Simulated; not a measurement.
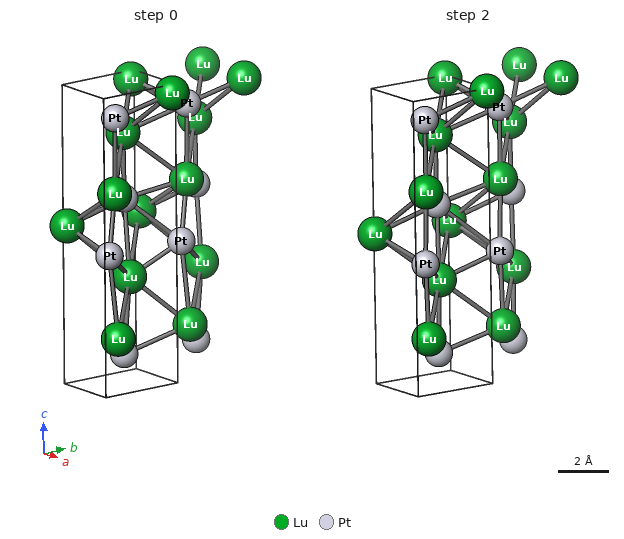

The structure of a crystal of Lu3Pt2 (a generated structure, set up in P1) (coarse preliminary run) before (left) and after (right) a relaxation, at one scale.

The picture is a ball-and-stick view of the cell of the calculation, repeated 1 × 2 × 1 with one cell outlined, seen slightly off an axis.

The calculation used DFT PBE, scalar-relativistic, plane waves, PAW. Settings: plane-wave cutoff 420 eV; k-point mesh 6 × 6 × 2; occupations gaussian; smearing width 0.2 eV; no spin polarisation; cell and atoms relaxed; force threshold 0.025 eV/Å; at most 60 steps.

> Summarise the run.

The run was cut off at its time limit before the relaxation converged, so the last structure is only a point on the way. A Pt atom moves most relative to the cell: 0.35 Å along [1 2 −1]. By element the largest moves are Pt 0.35 Å, Lu 0.31 Å. The volume changes by +1.9 %, with a 4.761 → 4.770 Å (+0.2 %), b 4.648 → 4.733 Å (+1.8 %), c 12.092 → 11.955 Å (−1.1 %), α 87.5° → 89.3°, β 91.3° → 90.4°, γ 121.0° → 120.1°. Near-neighbour distances that change, for instance: Lu–Lu 2.784 → 3.256 Å, Lu–Pt 2.507 → 2.913 Å, Lu–Pt 2.417 → 2.803 Å, Pt–Pt 2.934 → 3.316 Å. The space group stays P1 (No. 1). The energy falls by 354 meV per atom in 2 geometry steps. Largest force component: 4.7 eV/Å at the start, 0.7 eV/Å at the end. Pressure: 9.99 GPa at the start and 1.23 GPa at the end. The run took 9.6 min on 1 thread of Intel(R) Xeon(R) Platinum 8488C (Sapphire Rapids) (shared host), peak memory 1.1 GiB.
